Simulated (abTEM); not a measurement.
# Monolayer GaN in a transmission electron microscope

Monolayer GaN, with a = 3.266 Å in the plane. Simulated picture (abTEM, multislice) for a parallel beam of 60 keV electrons through the single layer, with a spherical aberration of 2.0 µm and a 35 mrad aperture. Underfocus counts as positive. On the right, the intensity at the marked columns in five pictures at separate settings of the focus.

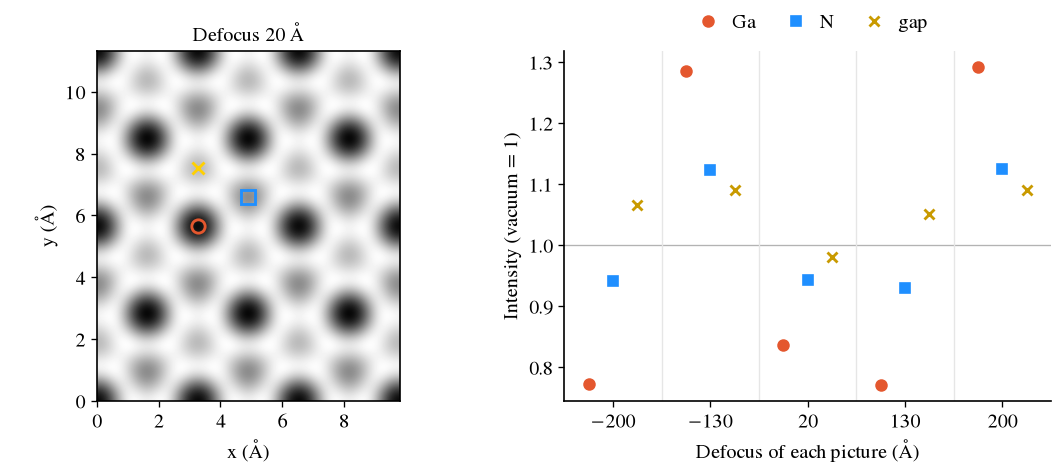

The Ga column is dark at a defocus of 130 Å (0.77 of the vacuum level) and bright at 200 Å (1.29). Whether atoms look dark or bright is a matter of focus, which is why such pictures are read beside a simulation. In the picture shown, the darkest of these places is the Ga column (0.84) and the brightest the gap (0.98).

Cost of the run (abTEM, HRTEM image, GaN): 7.5 s of wall time on 1 thread of Arm Neoverse N1, shared host.
